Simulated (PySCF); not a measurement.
**CH₇NSi₂ (triplet): density, localisation and related maps**

Input file:

```
{"job": {"kind": "epr"}, "charge": 0, "multiplicity": 3}
Si     1.148989    -1.057966     0.445655
C     -0.639741    -0.977813    -0.212348
Si    -1.469420     0.649019     0.250104
N      2.251048     0.142848    -0.148128
H     -1.198730    -1.818460     0.230758
H     -0.630770    -1.122125    -1.306339
H     -1.627219     0.732004     1.734274
H     -0.636555     1.802815    -0.207629
H     -2.824898     0.774738    -0.379805
H      2.531608     0.931210     0.426321
H      2.972597    -0.093739    -0.821613
```

Launched as:

```sh
OMP_NUM_THREADS=1 python cluster_run.py task.json out
```

Geometry: PBE0-D3(BJ)/def2-SVP.

Level of theory: PySCF 2.14.0, density-fitted response routines, UKS B3LYP, IGLO-III on C N Si, pcH-1 on H, non-relativistic, mean-field spin-orbit, GIAO.

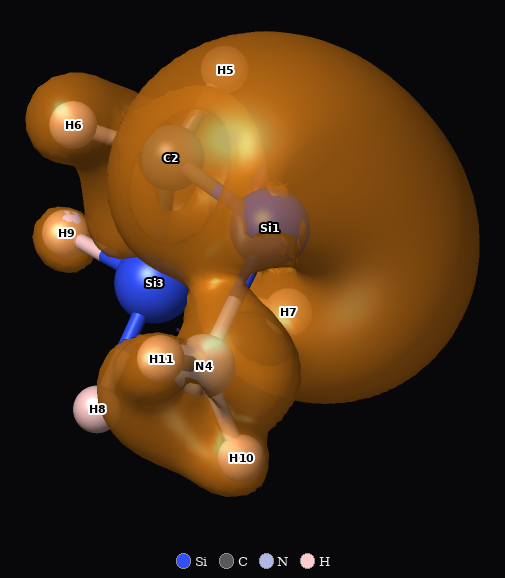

Figure 1. Isosurfaces of the spin density at +0.015 (orange) and −0.015 e/Å³ (purple), seen at an oblique angle.

### Which atoms carry the spin?

The unpaired spin (2 electrons) lies mostly on Si1 (about 1.4), N4 (about 0.2) and C2 (about 0.2), in electrons by Hirshfeld's partition.

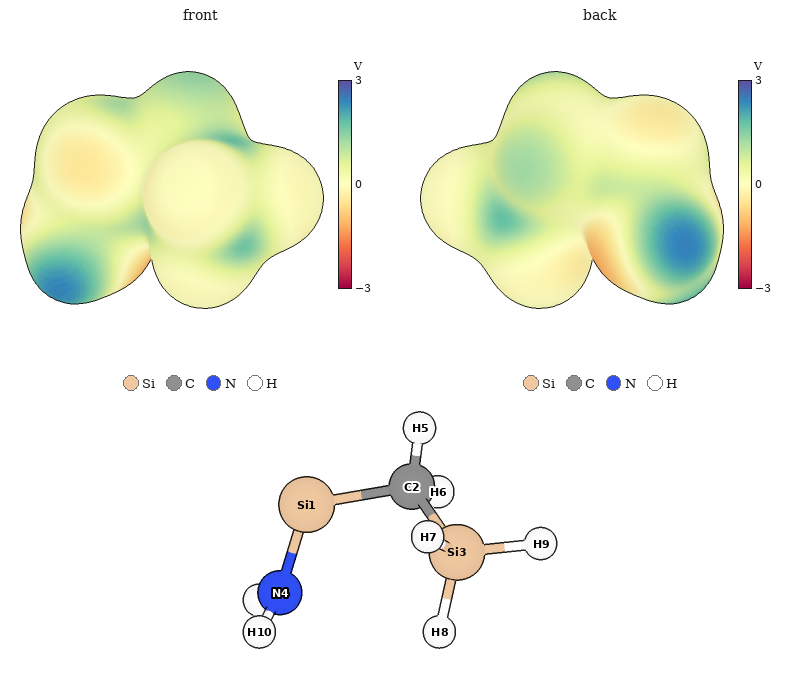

Figure 2. The electrostatic potential painted on the density surface at 0.004 e/bohr³, seen from the front and from behind; red is negative and blue positive. The bare structure is drawn below in the same view.

### Which sites attract a positive test charge, and which a negative one?

A positive charge is drawn to the negative regions and a negative charge to the positive ones. The most negative region (about −1.1 V) lies over N4, the most positive (about +2.4 V) over H10 and H11. N4 is a likely acceptor of a hydrogen bond.

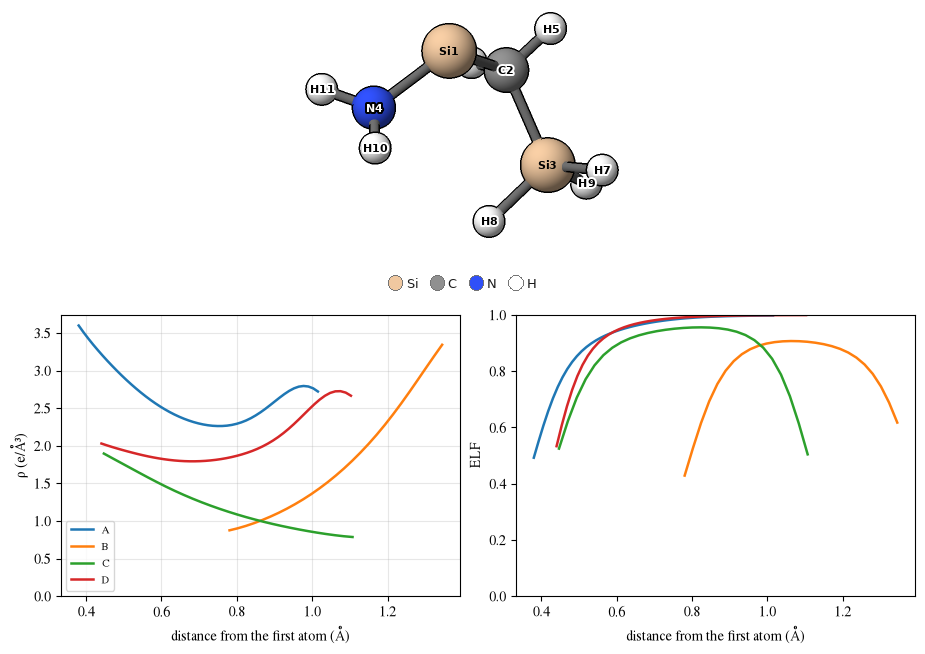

Figure 3. Total electron density and ELF along straight lines between neighbouring atoms. The curves leave out the atomic cores. The structure is drawn too.

### Which curve belongs to which contact (C–H, C–Si, N–H and Si–N)? The first atom named is at distance zero.

Curve A: N–H (1.01 Å): ρ is about 2.9 e/Å³ halfway; the ELF climbs to about 1 towards the hydrogen, as it does in any bond to H; an ordinary covalent bond to hydrogen. Curve B: Si–N (1.73 Å): ρ is about 1 e/Å³ halfway; the ELF peaks at about 0.90 between the atoms; a polar covalent bond. Curve C: C–Si (1.88 Å): ρ at the midpoint is about 0.91 e/Å³; the ELF peaks at about 0.95 between the atoms; a shared electron pair. Curve D: C–H (1.10 Å): ρ at the midpoint is about 1.9 e/Å³; the ELF climbs to about 1 towards the hydrogen; an ordinary covalent bond to hydrogen.

Time and hardware: the PySCF run behind this (11 atoms in its input) took 46 s of wall time on one thread of Arm Neoverse V1, with a peak memory of 0.77 GiB. The host was shared with other jobs, which can slow a run.
